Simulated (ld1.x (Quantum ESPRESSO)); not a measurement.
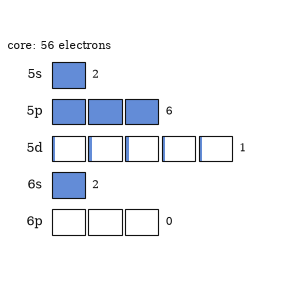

The valence shells of the reference configuration: a box for each of the 2l + 1 orbitals, shaded by the share of the shell that is filled, with the electron count at the right.

# Pseudopotential generation, with input and output: Ho

- system: holmium (Ho, Z = 67), core [Kr] 4d10 4f10, reference valence 5s2 5p6 5d1 6s2 6p0, valence charge 11.
- method: ultrasoft potential, PBE, fully relativistic, made with ld1.x (Quantum ESPRESSO) 7.5

## Input file
```
 &input
   title='Ho', zed=67., rel=2, dft='PBE', iswitch=3,
   config='[Xe] 4f10 5d1 6s2 6p0', rel_dist='average',
   nld=5, rlderiv=3.60, eminld=-6.0, emaxld=5.0, deld=0.02
 /
 &inputp
   pseudotype=3, tm=.true., lloc=-1, rcloc=2.75,
   nlcc=.true., new_core_ps=.true.,
   which_augfun='PSQ', rmatch_augfun=1.55,
   file_pseudopw='Ho.UPF', file_wfcaegen='ae.wfc', file_wfcncgen='nc.wfc', file_beta='beta', file_chi='chi', file_wfcusgen='us.wfc'
 /
6
5S  1  0   2.00   0.00  1.80  1.95  0.0
6S  2  0   2.00   0.00  1.80  1.95  0.0
5P  2  1   6.00   0.00  2.25  2.45  0.0
6P  3  1   0.00   0.00  2.25  2.45  0.0
5D  3  2   1.00   0.00  2.80  3.30  0.0
5D  3  2   0.00   1.45  2.80  3.30  0.0
 &test
   configts(1)='5s2 5p6 5d1 6s2 6p0'
 /
```

Command:
```bash
ld1.x < Ho.in > Ho.out
```

## Log
```
     Program LD1 v.7.5
     --------------------------- All-electron run ----------------------------

     Ho
     dirac relativistic calculation

     atomic number is 67.00
     dft =PBE   lsd =0 sic =0 latt =0  beta=0.20 tr2=1.0E-14
     Exchange-correlation= PBE
                           (   1   4   3   4   0   0   0)
     mesh =1265 r(mesh) =  99.01857 a.u. xmin = -7.00 dx = 0.01250
     1 Ry =  13.60569312 eV, c = 137.03599908

     n l j   nl                  e(Ry)          e(Ha)          e(eV)
     Spin orbit split results
     1 0 0.5 1S 1( 2.00)     -4075.0212     -2037.5106    -55443.4878
     2 0 0.5 2S 1( 2.00)      -681.6604      -340.8302     -9274.4623
     2 1 0.5 2P 1( 2.00)      -648.7448      -324.3724     -8826.6230
     2 1 1.5 2P 1( 4.00)      -585.7615      -292.8808     -7969.6917
     3 0 0.5 3S 1( 2.00)      -152.6996       -76.3498     -2077.5838
     3 1 0.5 3P 1( 2.00)      -138.3131       -69.1566     -1881.8463
     3 1 1.5 3P 1( 4.00)      -125.1593       -62.5796     -1702.8787
     4 0 0.5 4S 1( 2.00)       -30.6001       -15.3000      -416.3355
     4 1 0.5 4P 1( 2.00)       -24.8867       -12.4434      -338.6009
     4 1 1.5 4P 1( 4.00)       -21.9272       -10.9636      -298.3354
     3 2 1.5 3D 1( 4.00)      -100.5196       -50.2598     -1367.6385
     3 2 2.5 3D 1( 6.00)       -97.6465       -48.8233     -1328.5488
     5 0 0.5 5S 1( 2.00)        -3.9913        -1.9957       -54.3045
     5 1 0.5 5P 1( 2.00)        -2.4187        -1.2093       -32.9075
     5 1 1.5 5P 1( 4.00)        -2.0272        -1.0136       -27.5811
     4 2 1.5 4D 1( 4.00)       -12.5240        -6.2620      -170.3977
     4 2 2.5 4D 1( 6.00)       -11.9853        -5.9926      -163.0682
     4 3 2.5 4F 1( 4.29)        -0.7289        -0.3645        -9.9174
     4 3 3.5 4F 1( 5.71)        -0.6523        -0.3261        -8.8750
     5 2 1.5 5D 1( 0.40)        -0.1748        -0.0874        -2.3782
     5 2 2.5 5D 1( 0.60)        -0.1533        -0.0767        -2.0861
     6 0 0.5 6S 1( 2.00)        -0.3188        -0.1594        -4.3381
     6 1 0.5 6P 1( 0.00)        -0.1124        -0.0562        -1.5299
     6 1 1.5 6P 1( 0.00)        -0.0924        -0.0462        -1.2573
     Averaged results
     1 0     1S 1( 2.00)     -4075.0212     -2037.5106    -55443.4878
     2 0     2S 1( 2.00)      -681.6604      -340.8302     -9274.4623
     2 1     2P 1( 6.00)      -606.7560      -303.3780     -8255.3355
     3 0     3S 1( 2.00)      -152.6996       -76.3498     -2077.5838
     3 1     3P 1( 6.00)      -129.5439       -64.7719     -1762.5345
     4 0     4S 1( 2.00)       -30.6001       -15.3000      -416.3355
     4 1     4P 1( 6.00)       -22.9137       -11.4569      -311.7572
     3 2     3D 1(10.00)       -98.7958       -49.3979     -1344.1847
     5 0     5S 1( 2.00)        -3.9913        -1.9957       -54.3045
     5 1     5P 1( 6.00)        -2.1577        -1.0788       -29.3565
     4 2     4D 1(10.00)       -12.2008        -6.1004      -166.0000
     4 3     4F 1(10.00)        -0.6851        -0.3426        -9.3217
     5 2     5D 1( 1.00)        -0.1619        -0.0810        -2.2029
     6 0     6S 1( 2.00)        -0.3188        -0.1594        -4.3381
     6 1     6P 1( 0.00)        -0.0991        -0.0495        -1.3482

     final scf error:  4.1E-15 reached in  29 iterations

     Etot =  -25256.594629 Ry,  -12628.297315 Ha, -343633.475856 eV

     Ekin =   27795.836562 Ry,   13897.918281 Ha,  378181.622357 eV
     Encl =  -62359.272561 Ry,  -31179.636281 Ha, -848441.125839 eV
     Eh   =    9849.689909 Ry,    4924.844955 Ha,  134011.858263 eV
     Exc  =    -542.848539 Ry,    -271.424270 Ha,   -7385.830637 eV

     normalization and overlap integrals

     s(1S/1S) =  1.000000  <r> =   0.0207  <r2> =    0.0006  r(max) =   0.0132
     s(2S/2S) =  1.000000  <r> =   0.0875  <r2> =    0.0091  r(max) =   0.0749
     s(2P/2P) =  1.000000  <r> =   0.0729  <r2> =    0.0066  r(max) =   0.0569
     s(2P/2P) =  1.000000  <r> =   0.0801  <r2> =    0.0078  r(max) =   0.0621
     s(3S/3S) =  1.000000  <r> =   0.2294  <r2> =    0.0603  r(max) =   0.2113
     s(3P/3P) =  1.000000  <r> =   0.2191  <r2> =    0.0559  r(max) =   0.1985
     s(3P/3P) =  1.000000  <r> =   0.2327  <r2> =    0.0628  r(max) =   0.2113
     s(4S/4S) =  1.000000  <r> =   0.5182  <r2> =    0.3034  r(max) =   0.4821
     s(4P/4P) =  1.000000  <r> =   0.5279  <r2> =    0.3173  r(max) =   0.4881
     s(4P/4P) =  1.000000  <r> =   0.5586  <r2> =    0.3552  r(max) =   0.5131
     s(3D/3D) =  1.000000  <r> =   0.2054  <r2> =    0.0496  r(max) =   0.1687
     s(3D/3D) =  1.000000  <r> =   0.2096  <r2> =    0.0515  r(max) =   0.1708
     s(5S/5S) =  1.000000  <r> =   1.2593  <r2> =    1.7856  r(max) =   1.1278
     s(5P/5P) =  1.000000  <r> =   1.4134  <r2> =    2.2721  r(max) =   1.2310
     s(5P/5P) =  1.000000  <r> =   1.5171  <r2> =    2.6217  r(max) =   1.3104
     s(4D/4D) =  1.000000  <r> =   0.5882  <r2> =    0.4017  r(max) =   0.5196
     s(4D/4D) =  1.000000  <r> =   0.5991  <r2> =    0.4166  r(max) =   0.5261
     s(4F/4F) =  1.000000  <r> =   0.7890  <r2> =    0.8225  r(max) =   0.5196
     s(4F/4F) =  1.000000  <r> =   0.8032  <r2> =    0.8569  r(max) =   0.5196
     s(5D/5D) =  1.000000  <r> =   2.7856  <r2> =    9.7539  r(max) =   1.8595
     s(5D/5D) =  1.000000  <r> =   2.9184  <r2> =   10.7507  r(max) =   1.9306
     s(6S/6S) =  1.000000  <r> =   3.8380  <r2> =   16.7820  r(max) =   3.2635
     s(6P/6P) =  1.000000  <r> =   5.2379  <r2> =   31.8128  r(max) =   4.2432
     s(6P/6P) =  1.000000  <r> =   5.6560  <r2> =   37.1030  r(max) =   4.5168

     ------------------------ End of All-electron run ------------------------

     --------------------- Generating US pseudopotential ---------------------

      Generating local potential from pseudized AE potential:
      Matching radius rcloc =   2.7500

      Local pseudo, rcloc= 2.774 Estimated cut-off energy=     3.18 Ry

      Computing core charge for nlcc:

       r > 0.98 : true rho core
      Core charge pseudized with two Bessel functions
      Integrated core pseudo-charge :  25.05

     Fully relativistic calculation: |psi|^2

     Wfc 5S LC norm =  0.99969848 SC norm =  0.00030151 missing  0.00000000

     Wfc 6S LC norm =  0.99996874 SC norm =  0.00002977 missing  0.00000149

     Wfc 5P LC norm =  0.99976135 SC norm =  0.00023865 missing  0.00000001

     Wfc 5P LC norm =  0.99979163 SC norm =  0.00020834 missing  0.00000003

     Wfc 6P LC norm =  0.99998410 SC norm =  0.00001575 missing  0.00000015

     Wfc 6P LC norm =  0.99998626 SC norm =  0.00001155 missing  0.00000219

     Wfc 5D LC norm =  0.99993256 SC norm =  0.00006742 missing  0.00000001

     Wfc 5D LC norm =  0.99993823 SC norm =  0.00005970 missing  0.00000207
      Wfc-us  5S rcutus= 1.955  Estimated cut-off energy=    14.30 Ry
      Wfc-us  6S rcutus= 1.955  Estimated cut-off energy=    28.52 Ry
      Wfc-us  5P rcutus= 2.448  Estimated cut-off energy=    14.48 Ry
      Wfc-us  5P rcutus= 2.448  Estimated cut-off energy=    14.28 Ry
      Wfc-us  6P rcutus= 2.448  Estimated cut-off energy=    27.07 Ry
      Wfc-us  6P rcutus= 2.448  Estimated cut-off energy=    26.46 Ry
      Wfc-us  5D rcutus= 3.305  Estimated cut-off energy=    10.56 Ry
      Wfc-us  5D rcutus= 3.305  Estimated cut-off energy=    10.52 Ry
      Wfc-us  5D rcutus= 3.305  Estimated cut-off energy=     9.56 Ry
      Wfc-us  5D rcutus= 3.305  Estimated cut-off energy=     9.46 Ry

     Q pseudized with Bessel functions
     Expected ecutrho=     185.1944 due to l1=  1   l2=  2

 %%%%%%%%%%%%%%%%%%%%%%%%%%%%%%%%%%%%%%%%%%%%%%%%%%%%%%%%%%%%%%%%%%%%%%%%%%%%%%
     Error in routine chargeps (1):
     negative rho
 %%%%%%%%%%%%%%%%%%%%%%%%%%%%%%%%%%%%%%%%%%%%%%%%%%%%%%%%%%%%%%%%%%%%%%%%%%%%%%

     stopping ...
```

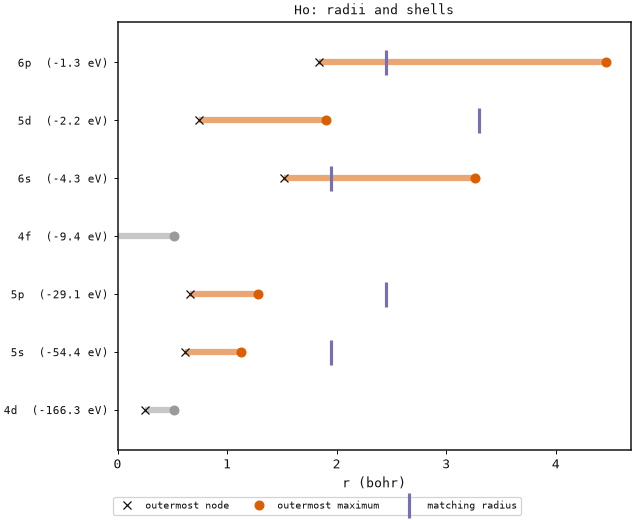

Outer shells of the all-electron reference atom: each bar runs from the outermost node (or the nucleus) to the outermost maximum of u(r); the tick is the radius chosen for the pseudo-wave. Shells without a tick have no pseudo-wave of their own. Levels, nodes and maxima are from ld1.x, scalar-relativistic.

- Radii against the shells: 5s: 1.95 bohr, outside the maximum; 5p: 2.45 bohr, outside the maximum; 6s: 1.95 bohr, between node and maximum; 5d: 3.30 bohr, outside the maximum; 6p: 2.45 bohr, between node and maximum.

## Outcome

| quantity | value |
| --- | --- |
| outcome | ended with an error |
| hardware | 1 CPU thread, shared host |

## Diagnosis

The generator stopped with the message “chargeps: negative rho”. In words: the spherical valence density built from the smooth waves and the augmentation charge turned negative at some radius. The open f shell is frozen into the core, so the potential fits one valence alone and carries no f magnetism.

Run time: the calculation behind this lasted 0.24 s of wall time on one thread (processor not recorded).
